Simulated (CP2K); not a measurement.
# Benzene: bond lengths and angles

Benzene (C₆H₆), its geometry optimised with PBE in CP2K. Hydrogen atoms carry no label.

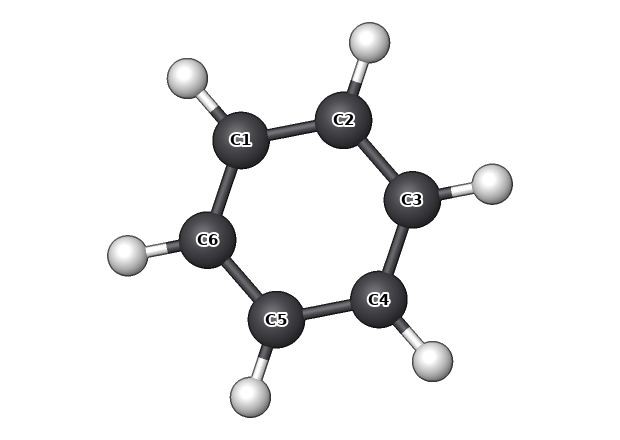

All atoms other than hydrogen lie in one plane, to within 0.01 Å. The six bonds of the carbon ring measure 1.398–1.399 Å, between a single bond (about 1.54 Å) and a double bond (about 1.34 Å), as usual in a benzene ring. All six bonds without hydrogen measure 1.399 Å.

| bond | length (Å) |
| --- | --- |
| C1–C2 | 1.399 |
| C1–C6 | 1.398 |
| C2–C3 | 1.399 |
| C3–C4 | 1.398 |
| C4–C5 | 1.399 |
| C5–C6 | 1.399 |

| angle | degrees |
| --- | --- |
| C2–C1–C6 | 120.0 |
| C1–C2–C3 | 120.0 |
| C2–C3–C4 | 120.0 |
| C3–C4–C5 | 120.0 |
| C4–C5–C6 | 120.0 |
| C1–C6–C5 | 120.0 |

The run (CP2K, relaxation, PBE, C6H6, 12 atoms, basis TZV2P-MOLOPT) took 34 s on 4 threads of Arm Neoverse V2, shared host.
